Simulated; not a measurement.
```sh
dft run in.yaml --threads 2 --pin off --events-out ev --progress --plain --max-ram 4352MiB
```

```yaml
crystal:
  periodic: [false, false, false]
  atoms:
    - {symbol: Si, position_ang: [-0.933382, 0.959043, -0.170099]}
    - {symbol: Si, position_ang: [2.086170, -2.250964, 1.010626]}
    - {symbol: C, position_ang: [1.021006, -1.365261, 0.091791]}
    - {symbol: S, position_ang: [0.056168, -0.632848, -0.998115]}
    - {symbol: H, position_ang: [-1.633446, 1.850711, -1.119248]}
    - {symbol: H, position_ang: [-0.596529, 1.439318, 1.185034]}
basis:
  gaussian: {orbitals: def2-TZVPP}
hamiltonian: {xc: pbe, dispersion: d4}
```

Describe the molecule in this file.

The molecule is CH₂SSi₂. Coordination, clear cases only: 1 S bent.

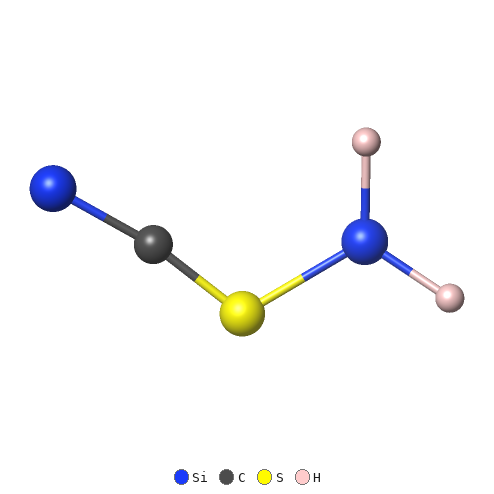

Time and hardware: the PBE-D4/def2-TZVPP run behind this (6 atoms in its input) took 4.9 s of wall time on 2 threads of Arm Neoverse N1. The host was shared, so the time is rough. The program was a development build.
